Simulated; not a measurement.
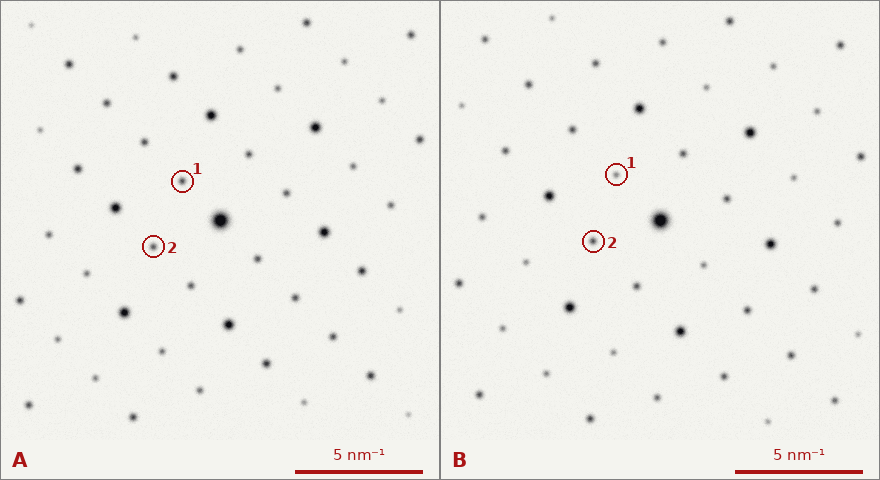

Kinematic electron diffraction patterns (120 kV, B = 0.5 Å², same scale) along [010] of the run's own cell, for the start and the end of one relaxation of LuSi2B2 with the program, DFT, PAW plane waves, pbe, spin-orbit. k mesh 5×5×5. The start is a generated model structure, and the relaxation ends in the nearest stationary point of its symmetry, not necessarily the ground state. Spot 1 is 0 0 -1 and spot 2 is -1 0 -1 in both.

Start structure:

```
CELL_PARAMETERS angstrom
0.00000 3.79699 0.00000
3.79699 0.00000 0.00000
1.89850 1.89850 -4.65973
ATOMIC_POSITIONS crystal
Si 0.36200 0.36200 0.27600
Si 0.63800 0.63800 0.72400
Lu 0.00000 0.00000 0.00000
B 0.75000 0.25000 0.50000
B 0.25000 0.75000 0.50000
```

Which pattern belongs to the start structure, and which to the relaxed one?

A is the start: its cell gives d(1) = 4.660 Å, d(2) = 3.516 Å and an angle of 67.8°. B is the relaxed structure, with d(1) = 4.018 Å (-13.8 %), d(2) = 3.596 Å (+2.3 %) and 63.4°.

Name reflections whose intensity changes strongly on relaxation.

0 0 1 goes from 14 to 4.1 % of the strongest spot; 1 0 -2 goes from 28 to 12 % of the strongest spot.

Summarise the relaxation behind the change.

The volume changed by -3.3 % to 13.00 Å³ an atom; with the mean shift removed, the atoms moved by up to 0.11 Å relative to the cell; the space group stayed I4/mmm (No. 139); the free energy fell by 180 meV an atom. Relaxed cell: a = 4.022 Å, b = 4.022 Å, c = 4.922 Å, α = 65.89°, β = 65.89°, γ = 90.00°.

The run behind this (5 atoms in its input) needed 2.1 min (wall time) on 2 threads of Arm Neoverse V1, with a peak memory of 0.61 GiB. Command: `dft run input.yaml --threads 2 --pin off --max-ram 2560MiB --backend cpu --events-out ev --progress --plain --runs-dir out`. The host was shared with other jobs. The program was a development build.
